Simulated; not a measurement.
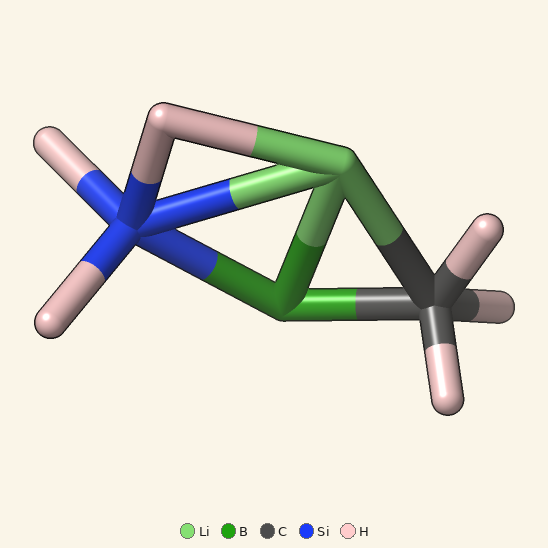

Computed geometry: PBE0-D4/def2-TZVP optimisation. No frequency run is at hand to confirm it as a minimum. Properties computed with RKS PBE0-D4/def2-TZVPP.

### Give the HOMO energy (Kohn–Sham orbital) at this level.

−3.99 eV.

### Estimate the HOMO–LUMO gap.

2.28 eV.

### Estimate the dispersion correction.

−13.5 kJ/mol.

Cost: the PBE0-D4/def2-TZVPP run behind this (10 atoms in its input) took 3.1 s of wall time on 2 threads of Arm Neoverse V2. The host was shared, and the program was a development build.
